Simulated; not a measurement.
**C2H12CuNSSi2 (SMILES C[S+](C)[Cu-][N]([SiH3])[SiH3]): density, localisation and related maps**

```yaml
atoms:
  - { symbol: C, position_ang: [-2.0372, -1.1605, 1.9372] }
  - { symbol: S, position_ang: [-1.1743, -1.8502, 0.5151] }
  - { symbol: C, position_ang: [0.1696, -2.7185, 1.3407] }
  - { symbol: Cu, position_ang: [-0.2594, -0.1597, -0.4820] }
  - { symbol: N, position_ang: [0.5175, 1.3197, -1.2608] }
  - { symbol: Si, position_ang: [0.4228, 1.5081, -2.9506] }
  - { symbol: Si, position_ang: [1.4220, 2.2884, -0.1941] }
  - { symbol: H, position_ang: [-2.4272, -1.9745, 2.5494] }
  - { symbol: H, position_ang: [-2.8666, -0.5685, 1.5522] }
  - { symbol: H, position_ang: [-1.3771, -0.5224, 2.5231] }
  - { symbol: H, position_ang: [0.8006, -3.1460, 0.5625] }
  - { symbol: H, position_ang: [-0.2440, -3.5209, 1.9525] }
  - { symbol: H, position_ang: [0.7589, -2.0361, 1.9517] }
  - { symbol: H, position_ang: [1.5150, 0.8152, -3.7053] }
  - { symbol: H, position_ang: [-0.8565, 0.9502, -3.4849] }
  - { symbol: H, position_ang: [0.4903, 2.9489, -3.3463] }
  - { symbol: H, position_ang: [1.3136, 3.7446, -0.5151] }
  - { symbol: H, position_ang: [2.8869, 1.9764, -0.1596] }
  - { symbol: H, position_ang: [0.9452, 2.1057, 1.2144] }
```

Geometry: PBE0-D4/def2-TZVP.

All numbers below come from an electronic-structure code, RKS PBE0-D4/def2-TZVPP.

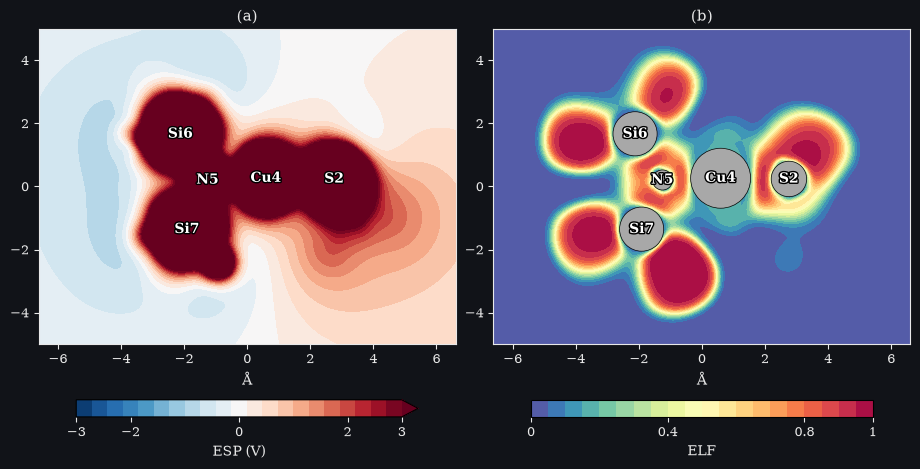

Figure 1. (a) electrostatic potential; (b) ELF on the plane of atoms Cu4, N5 and Si6. Grey discs cover the atomic cores in the ELF map.

### Read the bonding off the picture.

The plane passes through S, Cu, N and Si nuclei. Si–N (1.70 Å): the ELF peaks at about 0.90 between the atoms; a shared but strongly polarised pair. Cu–N (1.84 Å): the ELF peaks at about 0.85 in the valence shell of N, 0.6 Å from its nucleus, and is about 0.25 at the midpoint. Cu–S (2.17 Å): the ELF peaks at about 0.90 between the atoms. In this plane, outside the dense part of the molecule, the potential is most negative (−0.8 V) near H16, which lies off the plane.

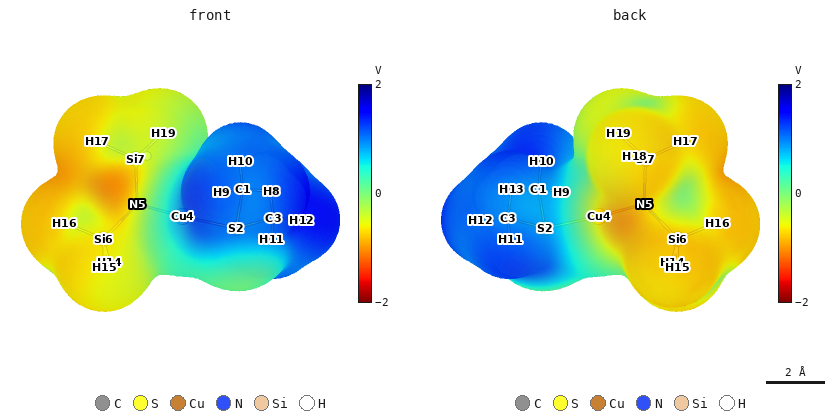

Figure 2. The molecular electrostatic potential painted on the density surface at 0.001 e/bohr³, seen from the front and from behind; the colour scale runs from red (negative) to blue (positive).

### Describe the electrostatic potential map.

The most negative region (about −1.0 V) lies over N5, the most positive (about +1.5 V) over H8 and H12. N5 is a likely acceptor of a hydrogen bond.

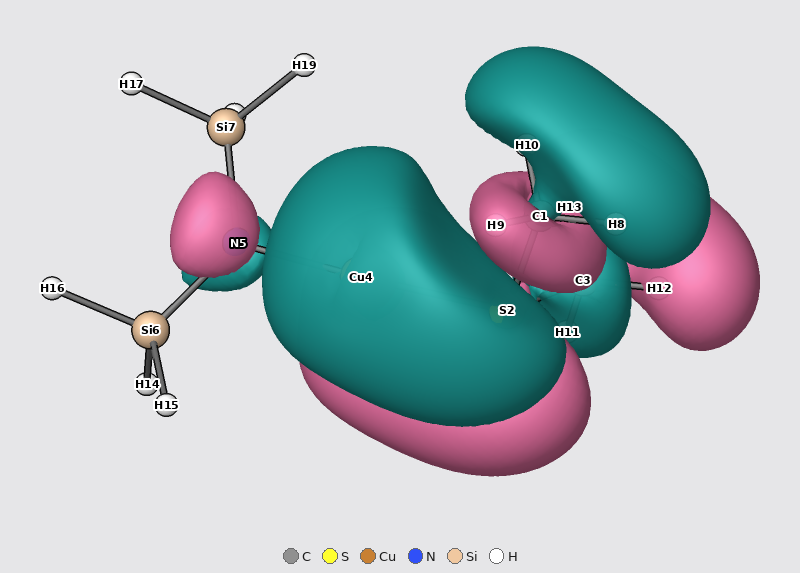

Figure 3. The LUMO at ±0.05 Å⁻³ᐟ² (teal and pink are the two phases), seen at a tilt.

### Describe this orbital and give its energy.

Its weight (Hirshfeld) is mainly on S2 (about 35 %), Cu4 (about 20 %), C1 (about 10 %) and C3 (about 10 %). Its energy is −0.59 eV.

Run time: the PBE0-D4/def2-TZVPP single point behind this (19 atoms in its input) needed 8.5 s of wall time on one NVIDIA H100 GPU, with 2 threads (processor not recorded). Command: `dft run in.yaml --threads 2 --pin off --events-out ev --progress --plain --max-ram 32768MiB --backend cuda --devices 0, --max-vram 18GiB`. The GPU was shared, so the time is rough. The program was a development build.
